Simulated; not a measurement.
# Si5Pb11C4: random occupations of a lattice

Aim: for Si5Pb11C4, place the elements on a lattice in several ways and compare the relaxed cells.

Method: DFT PBE, scalar-relativistic, plane waves, PAW.

## (1) The structure to begin with

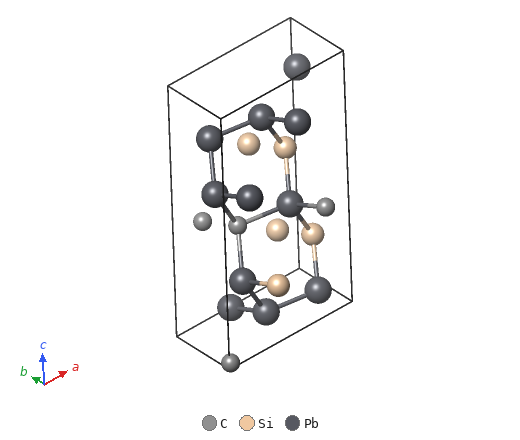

The starting structure, seen slightly off an axis (carbon grey, silicon light orange, lead dark grey). Each atom of the cell is drawn once.

The sites of an ideal diamond lattice, at a guessed lattice constant, take 4 C, 5 Si, 11 Pb (sublattices apart by semicolons), with a shake of 0.02 Å. Warren-Cowley parameters of the first shell (negative: unlike neighbours preferred): C-Pb +0.09, C-Si +0.00, Pb-Si +0.09. In a cell this small the draw can fall short of the order aimed at.

The coordinates stand in the first input below.

## (2) Relaxing on a coarse mesh

Cell and atoms move without symmetry, on a coarse mesh with loose thresholds.

The input, input.yaml:

```yaml
crystal:
  lattice:
    - [2.9601903, 2.9601903, 5.9203806]
    - [-2.9601903, -2.9601903, 5.9203806]
    - [8.8805709, -5.9203806, 2.9601903]
  atoms:
    - { symbol: C, position: [0.9991214871, 0.0010355308, 0.9988832624] }
    - { symbol: C, position: [0.3004947186, 0.4986389054, 0.3991944772] }
    - { symbol: C, position: [0.8035349069, 0.0018018409, 0.4010002536] }
    - { symbol: C, position: [0.1757599455, 0.8728037783, 0.3998794606] }
    - { symbol: Si, position: [0.4007835387, 0.9967948164, 0.1992184284] }
    - { symbol: Si, position: [0.7036439288, 0.5016641441, 0.5994311276] }
    - { symbol: Si, position: [0.899337324, 0.5010057843, 0.2006617264] }
    - { symbol: Si, position: [0.5689142384, 0.8784552075, 0.6006250492] }
    - { symbol: Si, position: [0.7726716905, 0.8721923529, 0.2029356306] }
    - { symbol: Pb, position: [0.1973761969, 0.9991151599, 0.602983559] }
    - { symbol: Pb, position: [0.1009933334, 0.4995425881, 0.7992239192] }
    - { symbol: Pb, position: [0.6024002112, 0.0013864701, 0.7953147704] }
    - { symbol: Pb, position: [0.5025314857, 0.4959141076, 0.9999869839] }
    - { symbol: Pb, position: [0.4717109308, 0.3780199577, 0.8003343137] }
    - { symbol: Pb, position: [0.9757446826, 0.8765047676, 0.7978065606] }
    - { symbol: Pb, position: [0.3755732007, 0.8688661841, 0.0025639249] }
    - { symbol: Pb, position: [0.6738719107, 0.3767127212, 0.3999827786] }
    - { symbol: Pb, position: [0.0747819484, 0.3720303259, 0.6017380103] }
    - { symbol: Pb, position: [0.8743875064, 0.3752778667, 0.0013041135] }
    - { symbol: Pb, position: [0.2751038934, 0.378194926, 0.1997368261] }
  symmetry: { detect: false }
basis:
  ecutwfc: 420
kpoints:
  mp_grid: { grid: [2, 2, 2], shift: [0.5, 0.5, 0.5] }
hamiltonian:
  xc: pbe
scf:
  occupations: { method: gaussian, width: 0.1 }
  lower_state_search: "off"
output:
  forces: true
  stress: true
  eigenvalues: true
relax:
  adjacent_minimum: "off"
  f_tol: 0.04
  max_steps: 50
  cell: { stress_tol: 0.3 }
```

Run with:

```console
dft run input.yaml --threads 4 --pin off --max-ram 9216MiB --backend cpu --events-out ev --progress --plain --runs-dir out
```

Standard output, shortened:

```text
Warning: RAYON_NUM_THREADS=4 ignored (pool sized by the plan → 4); use --threads N
[...]
Pseudopotentials: kind: paw
Pseudopotential: C, paw, valence charge 4, recommended cutoff 420 eV (normal), C.paw
Pseudopotential: Si, paw, valence charge 4, recommended cutoff 420 eV (normal), Si.paw
Pseudopotential: Pb, paw, valence charge 14, recommended cutoff 420 eV (normal), Pb.paw
Functional definition: PBE
[...]
Crystal: 20 atoms, lattice volume = 518.787 Å³
Basis set: ecut = 420 eV, 10097 PW (Γ), exchange–correlation on 100×100×150 points (8 copies of the dense FFT grid, shifted against one another)
Bands: 115, of which v1, the nominal top of the filled ones, is band 95 counted from 1 (94 counted from 0)
[...]
relax step   1: F+E_penalty+E_count = -135118.47992410 eV  Δ(F+E_penalty+E_count) = +0.000e0 eV  max|allowed force component| = 5.424e0 eV/Å  Δτ_max = 0.0000 Å  P = +11.235 GPa  Ω = 518.787 Å³  (7 SCF iters, dr2 threshold 1.00e-7 eV, accepted)
[...]
relax step   7: F+E_penalty+E_count = -135137.01265423 eV  Δ(F+E_penalty+E_count) = -1.437e0 eV  max|allowed force component| = 2.385e0 eV/Å  Δτ_max = 0.1938 Å  P = +0.128 GPa  Ω = 543.951 Å³  energy of the carried Pulay correction = -8.142e-3 eV  (7 SCF iters, dr2 threshold 2.00e-6 eV, accepted)
relax step   8: F+E_penalty+E_count = -135138.16046695 eV  Δ(F+E_penalty+E_count) = -1.148e0 eV  max|allowed force component| = 2.733e0 eV/Å  Δτ_max = 0.2000 Å  P = -0.095 GPa  Ω = 545.041 Å³  energy of the carried Pulay correction = -8.486e-3 eV  (7 SCF iters, dr2 threshold 2.00e-6 eV, accepted)
```

## (3) The output, continued: elements placed on the diamond lattice at random

The log, continued, shortened:

```text
relax step   9: F+E_penalty+E_count = -135139.22622092 eV  Δ(F+E_penalty+E_count) = -1.066e0 eV  max|allowed force component| = 1.269e0 eV/Å  Δτ_max = 0.1942 Å  P = +1.615 GPa  Ω = 541.940 Å³  energy of the carried Pulay correction = -7.506e-3 eV  (7 SCF iters, dr2 threshold 2.00e-6 eV, accepted)
[...]
relax step  48: F+E_penalty+E_count = -135142.70439307 eV  Δ(F+E_penalty+E_count) = -3.543e-3 eV  max|allowed force component| = 1.906e-2 eV/Å  Δτ_max = 0.0000 Å  P = +0.021 GPa  Ω = 515.428 Å³  stress off target by 7.04e-2 GPa  SCF on the basis re-selected at this cell (its energy is not [...]
SCF converged after 6 iterations
Free energy (F): -135142.704393 eV
[...]
E sigma→0 (E₀):  -135142.703587 eV
Entropy (-TS):   -0.001612 eV (-0.081 meV/atom)
Fermi energy:    8.204684 eV
[...]
```

## (4) The output, continued: elements placed on the diamond lattice at random

The log, continued:

```text
  E_band       = -699.938168
  E_kinetic    = 3718.104238
  E_local      = -14308.263843  (includes V_loc(G=0)·N_el)
  E_nonlocal   = 4086.096265
  E_hartree    = 5723.381453
  E_xc         = -2885.180099
  E_vxc        = -1914.037505  (∫ρ·V_xc dr)
  E_paw        = -117425.683991  (= ΣΔE_a)
  E_vpaw       = -3728.600753  (= ΣTr[D̂ρ^β])
  E_aug_tail   = 0.000585  (compensation charges beyond the density's cutoff)
  E_ewald      = -14051.157391
  E_smearing   = -0.001612  (= −TS)
  E_closure    = -0.000000  (closes the sum)
  Σ components = -135142.704393   (vs F -135142.704393, Δ=0.00e0)
--- Forces (eV/Å), atoms counted from 1 ---
  atom   1  C      0.01240676     0.00620982     0.00427562
  atom   2  C      0.00969986     0.00468128     0.00862613
  atom   3  C     -0.01267269    -0.00228820    -0.01458275
  atom   4  C     -0.01906253     0.00087914    -0.01749327
  atom   5  Si     0.00708581    -0.00019722     0.01222240
  atom   6  Si    -0.00174079     0.00196141     0.00160072
  atom   7  Si     0.01127172    -0.00609881    -0.01635228
  atom   8  Si     0.01822871    -0.00998107     0.00665779
  atom   9  Si    -0.00041408     0.00302890     0.00445790
  atom  10  Pb     0.01115492     0.00365578     0.00237862
  atom  11  Pb    -0.00310506     0.00828026    -0.00177975
  atom  12  Pb    -0.00361035    -0.00348368    -0.00217575
  atom  13  Pb    -0.00691827     0.00479132    -0.00128150
  atom  14  Pb    -0.00169690    -0.00873358    -0.00430539
  atom  15  Pb     0.00282617     0.00315776    -0.00322505
  atom  16  Pb    -0.00056017    -0.00770833    -0.00121871
  atom  17  Pb    -0.01152442     0.00799989     0.00627485
  atom  18  Pb     0.00192330    -0.00516618     0.00163077
  atom  19  Pb     0.00374405    -0.00904329     0.00437554
  atom  20  Pb    -0.01703730     0.00805654     0.00991492
  max |Σ_I F_I| component: 1.72e-6 eV/Å
--- Stress (GPa, compression-positive) ---
       -0.009238      -0.008216      -0.003547
       -0.008216       0.069534       0.000558
       -0.003547       0.000558       0.001749
  P = ⅓ Tr σ = 0.0207 GPa (0.207 kbar)
--- Band table (eV) ---
  k-point 0: bands = ["-8.8765", "-8.8370", "-8.8071", "-8.7932", "-8.7556", "-8.7457", "-8.7345", "-8.7155", "-8.7114", "-8.6976", "-8.6905", "-8.6800", "-8.6665", "-8.6616", "-8.6468", "-8.6420", "-8.6311", "-8.6244", "-8.6089", "-8.6034", "-8.5938", "-8.5867", "-8.5774", "-8.5664", "-8.5618", "-8.5568", "-8.5464", "-8.5385", "-8.5318", "-8.5221", "-8.5173", "-8.5129", "-8.5052", "-8.5005", "-8.4925", "-8.4860", "-8.4766", "-8.4681", "-8.4549", "-8.4425", "-8.4355", "-8.4301", "-8.4202", "-8.3989", "-8.3952", "-8.3903", "-8.3737", "-8.3593", "-8.3450", "-8.3421", "-8.3239", "-8.3101", "-8.2962", "-8.2924", "-8.2400", "-5.9880", "-4.2011", "-3.1487", "-2.2118", "-1.7232", "-1.1078", "-0.8115", "-0.6716", "-0.3242", "-0.1757", "0.1083", "0.1817", "0.5288", "0.7311", "1.0304", "1.4724", "1.8300", "2.7363", "3.3009", "4.0147", "4.1760", "4.4322", "4.6521", "4.8406", "5.2456", "5.4944", "5.7511", "5.8568", "6.0321", "6.2382", "6.2614", "6.5576", "6.7804", "6.9853", "7.0706", "7.3546", "7.4408", "7.7071", "7.8869", "7.9999", "8.4374", "8.7611", "8.9057", "9.0956", "9.4461", "9.6906", "9.8272", "10.1814", "10.2980", "10.4272", "10.6008", "10.7849", "10.8859", "11.1980", "11.3504", "11.4706", "11.5548", "11.7169", "11.9159", "11.9876"]
  k-point 1: bands = ["-8.8747", "-8.8364", "-8.8097", "-8.7965", "-8.7579", "-8.7438", "-8.7332", "-8.7182", "-8.7112", "-8.6940", "-8.6836", "-8.6791", "-8.6693", "-8.6629", "-8.6514", "-8.6405", "-8.6307", "-8.6255", "-8.6116", "-8.6011", "-8.5928", "-8.5803", "-8.5745", "-8.5659", "-8.5639", "-8.5562", "-8.5467", "-8.5420", "-8.5351", "-8.5215", "-8.5182", "-8.5130", "-8.5057", "-8.4983", "-8.4947", "-8.4863", "-8.4777", "-8.4669", "-8.4541", "-8.4424", "-8.4368", "-8.4297", "-8.4209", "-8.3989", "-8.3952", "-8.3906", "-8.3737", "-8.3593", "-8.3449", "-8.3413", "-8.3228", "-8.3100", "-8.2968", "-8.2922", "-8.2399", "-5.9878", "-4.1954", "-3.2041", "-2.0571", "-1.7297", "-1.2184", "-0.8786", "-0.5322", "-0.3586", "-0.2046", "-0.0288", "0.1494", "0.5585", "0.8527", "1.0911", "1.5358", "1.8291", "2.5785", "3.2545", "3.8851", "4.2925", "4.4702", "4.7668", "4.9995", "5.2767", "5.4148", "5.6150", "5.9031", "6.0668", "6.2955", "6.5123", "6.5824", "6.6981", "6.8729", "7.0013", "7.3049", "7.3675", "7.5782", "7.7454", "7.9733", "8.5092", "8.6389", "8.8708", "9.1023", "9.4759", "9.6876", "9.7712", "10.2173", "10.3169", "10.5385", "10.6949", "10.8163", "10.8878", "11.1816", "11.3947", "11.4672", "11.7200", "11.8724", "11.9134", "12.0943"]
  k-point 2: bands = ["-8.8764", "-8.8356", "-8.8074", "-8.7976", "-8.7579", "-8.7433", "-8.7306", "-8.7188", "-8.7099", "-8.6957", "-8.6853", "-8.6765", "-8.6659", "-8.6589", "-8.6503", "-8.6375", "-8.6348", "-8.6269", "-8.6173", "-8.6026", "-8.5967", "-8.5864", "-8.5819", "-8.5630", "-8.5615", "-8.5536", "-8.5471", "-8.5390", "-8.5341", "-8.5278", "-8.5163", "-8.5132", "-8.5048", "-8.5016", "-8.4915", "-8.4866", "-8.4775", "-8.4657", "-8.4548", "-8.4424", "-8.4321", "-8.4254", "-8.4186", "-8.4014", "-8.3951", "-8.3862", "-8.3740", "-8.3599", "-8.3487", "-8.3423", "-8.3211", "-8.3081", "-8.2977", "-8.2921", "-8.2425", "-5.9872", "-4.1925", "-3.1636", "-2.1325", "-1.7191", "-1.3622", "-0.9117", "-0.7445", "-0.3619", "-0.1749", "0.1279", "0.4305", "0.7352", "0.9307", "1.2015", "1.4389", "1.8221", "2.6025", "3.2295", "3.7929", "4.1635", "4.4847", "4.6828", "4.8535", "5.1123", "5.3896", "5.5360", "5.6924", "5.8254", "6.2721", "6.3849", "6.5818", "6.7762", "6.8980", "7.0619", "7.4484", "7.5876", "7.6761", "7.8996", "8.0110", "8.3781", "8.5957", "9.1702", "9.2986", "9.5557", "9.8235", "9.9404", "10.0808", "10.3486", "10.4417", "10.6725", "10.8937", "11.1366", "11.2201", "11.3224", "11.3917", "11.5541", "11.7281", "11.9076", "12.1118"]
  k-point 3: bands = ["-8.8756", "-8.8381", "-8.8079", "-8.7953", "-8.7551", "-8.7425", "-8.7309", "-8.7197", "-8.7112", "-8.6941", "-8.6882", "-8.6755", "-8.6714", "-8.6605", "-8.6484", "-8.6408", "-8.6316", "-8.6224", "-8.6104", "-8.6066", "-8.5961", "-8.5899", "-8.5773", "-8.5691", "-8.5607", "-8.5579", "-8.5428", "-8.5399", "-8.5348", "-8.5259", "-8.5195", "-8.5128", "-8.5049", "-8.5014", "-8.4906", "-8.4877", "-8.4722", "-8.4673", "-8.4548", "-8.4434", "-8.4323", "-8.4240", "-8.4190", "-8.4011", "-8.3958", "-8.3863", "-8.3739", "-8.3596", "-8.3485", "-8.3415", "-8.3214", "-8.3090", "-8.2975", "-8.2924", "-8.2425", "-5.9872", "-4.1961", "-3.1366", "-2.2130", "-1.6530", "-1.3922", "-0.8918", "-0.8076", "-0.3165", "-0.1128", "0.2488", "0.4608", "0.7413", "0.8586", "0.9579", "1.4633", "1.7793", "2.7487", "3.2285", "3.8059", "4.1730", "4.4472", "4.6554", "4.7906", "5.1124", "5.3541", "5.6488", "5.9339", "6.0274", "6.2247", "6.4624", "6.5812", "6.6678", "6.8003", "7.0199", "7.1287", "7.4120", "7.6124", "7.8501", "8.0023", "8.4976", "8.8569", "9.0030", "9.4403", "9.5696", "9.6694", "9.7815", "10.0982", "10.3478", "10.6305", "10.7450", "10.9073", "11.1062", "11.3487", "11.4498", "11.5625", "11.7165", "11.8434", "12.0846", "12.1115"]
--- Relaxed structure (46 steps of the walk, 41 accepted, 2 SCFs on fresh bases) ---
  F+E_penalty+E_count = -135142.70439307 eV   max|allowed force component| = 1.906e-2 eV/Å   (the final SCF, on the basis selected at the relaxed cell)
  cell:  # Å, volume = 515.4278 Å³
    - [2.905259706934188, 3.3168889298323365, 5.055269934737832]
    - [-2.757991226871986, -3.5617374308305503, 5.1040599452058375]
    - [8.861841265913547, -7.269986231101174, 2.772708080531676]
  atoms:
    - { symbol: C, position: [0.9064935387143848, 0.0732536341456117, 1.0697565191033434] }
    - { symbol: C, position: [0.2966524921971452, 0.6671662697988101, 0.4534702864055945] }
    - { symbol: C, position: [0.8301201952851087, -0.03302305116487231, 0.343206013329138] }
    - { symbol: C, position: [0.36434176518229994, 0.7330843256173043, 0.3471086269729091] }
    - { symbol: Si, position: [0.4691423616556963, 0.8425356620662051, 0.19869733665135045] }
    - { symbol: Si, position: [0.8139625916616566, 0.4433311349222788, 0.5135373233357851] }
    - { symbol: Si, position: [0.9759463214238482, 0.5583019430659921, 0.1728154448163344] }
    - { symbol: Si, position: [0.8224353087844911, 0.7956212975904118, 0.4808580551961349] }
    - { symbol: Si, position: [0.8166393023264119, 0.891039908677169, 0.20180837166981178] }
    - { symbol: Pb, position: [0.16656720430290395, 0.8650574385158116, 0.6072828925081534] }
    - { symbol: Pb, position: [-0.027249136959297537, 0.5550108322758873, 0.8346878475006222] }
    - { symbol: Pb, position: [0.6180196975393397, -0.13371587344134211, 0.7097778425443831] }
    - { symbol: Pb, position: [0.3267909530601204, 0.6964344250604251, 1.0175555276356536] }
    - { symbol: Pb, position: [0.5891587569947498, 0.36068512030881994, 0.7410476198552229] }
    - { symbol: Pb, position: [0.9466921471934656, 1.034554888671179, 0.8725108650793192] }
    - { symbol: Pb, position: [0.23681219929722808, 1.1811760779896843, 0.049452063794241066] }
    - { symbol: Pb, position: [0.5960791534836359, 0.27070674666919825, 0.36664757369456386] }
    - { symbol: Pb, position: [0.19769813504884726, 0.3658014770639473, 0.5956562129073851] }
    - { symbol: Pb, position: [0.7025381617793633, 0.38439690458580994, 0.08676115179955199] }
    - { symbol: Pb, position: [0.09989592972859912, 0.1945382730816652, 0.3401676014005022] }
```

Wall time 7.8 min (4 threads of Arm Neoverse V2, shared host); peak memory 1.4 GiB.

Relaxation path, one in 2:

```
step  energy from step 1 (eV/cell)  largest force component (eV/Å)  pressure (GPa)  volume (Å³)
   1                        0.0000                          5.4242           11.23       518.79
   3                      -11.2308                          2.1304            1.29       549.09
   5                      -15.5000                          1.8266            0.59       547.04
   7                      -18.5327                          2.3851            0.13       543.95
   9                      -20.7463                          1.2691            1.62       541.94
  11                      -21.6003                          0.8138           -0.18       550.46
  13                      -22.1865                          0.4692           -0.14       543.03
  15                      -22.6566                          0.7135           -0.35       532.03
  17                      -22.9566                          0.5406            0.20       516.46
  19                      -23.2067                          0.4940           -0.09       512.21
  21                      -23.4015                          1.1636           -0.25       511.31
  23                      -23.6534                          1.2066           -0.07       504.94
 25x                      -23.7613                          1.2323           -0.16       507.62
  27                      -23.8561                          0.6613            0.05       508.22
  29                      -23.9674                          0.5087            0.10       510.79
  31                      -24.1131                          0.2364            0.15       509.50
  33                      -24.1438                          0.0625           -0.03       509.90
  35                      -24.1533                          0.0878           -0.02       510.06
  37                      -24.1569                          0.0374           -0.02       510.01
 39x                      -24.1923                          0.1241            0.08       512.18
  41                      -24.2122                          0.0471           -0.02       512.50
  43                      -24.2168                          0.0823           -0.03       514.47
  45                      -24.2192                          0.0481           -0.02       515.00
  47                      -24.2209                          0.0197            0.01       515.43
  48                      -24.2245                          0.0191            0.02       515.43
```

Step 1 is the start. Steps 38, 48 repeat the geometry before on a plane-wave basis chosen anew for that cell, so the energy can jump there without any move; the table keeps such jumps. 5 steps were tried and not accepted (marked x).

| input's cell | before | after | change |
| --- | --- | --- | --- |
| a (Å) | 7.251 | 6.708 | -7.5 % |
| b (Å) | 7.251 | 6.808 | -6.1 % |
| c (Å) | 11.076 | 11.793 | +6.5 % |
| α (°) | 83.74 | 78.79 | -4.94° |
| β (°) | 70.89 | 78.59 | +7.70° |
| γ (°) | 70.53 | 82.48 | +11.95° |
| volume (Å³/atom) | 25.94 | 25.77 | -0.6 % |

Largest move: Pb16, 2.33 Å, apart from the change of the cell.

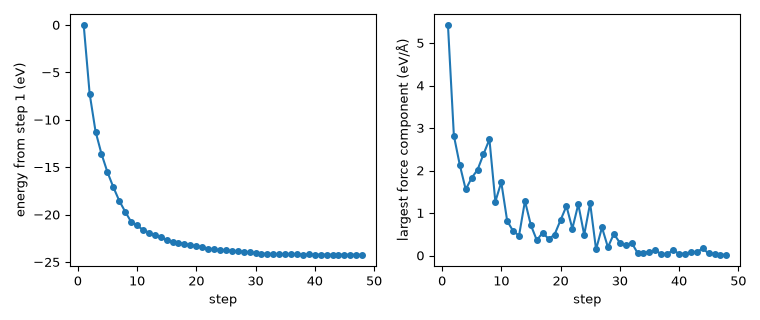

How energy and force went from step to step.

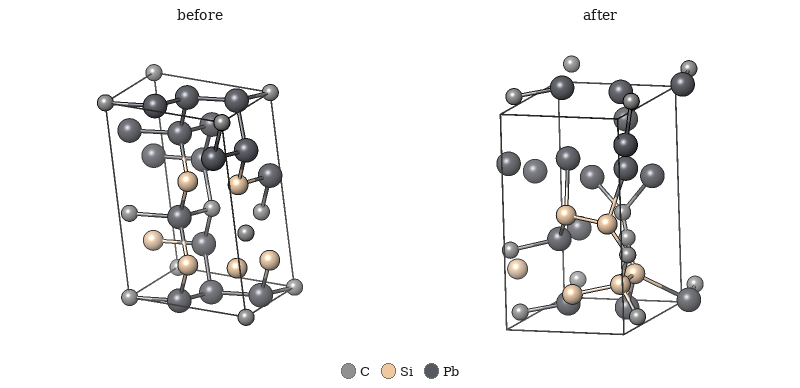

Before and after, at one scale, seen slightly off an axis. One cell is drawn; atoms on the faces stand again on the opposite ones.

(Part 1 of 3 ends here.)
